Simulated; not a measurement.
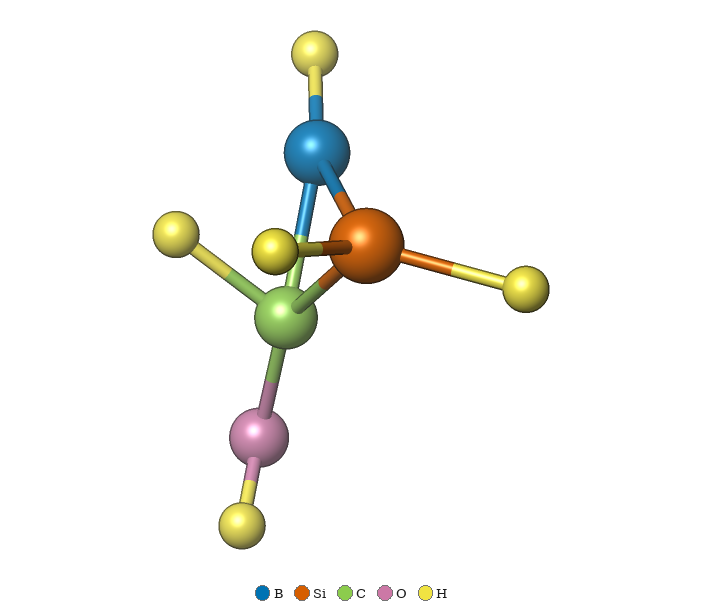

The computed structure is the end point of a PBE0-D4/def2-TZVP optimisation. No frequency run is at hand to confirm it as a minimum. Level of theory: RKS PBE0-D4/def2-TZVP.

Predict the main results.

The species is CH5BOSi.
- dipole moment: 1.73 D
- dispersion correction: −12.9 kJ/mol

Run time: the PBE0-D4/def2-TZVP run behind this (9 atoms in its input) took 39 s of wall time on 2 threads of Arm Neoverse V2. The host was shared with other jobs. The program was a development build.
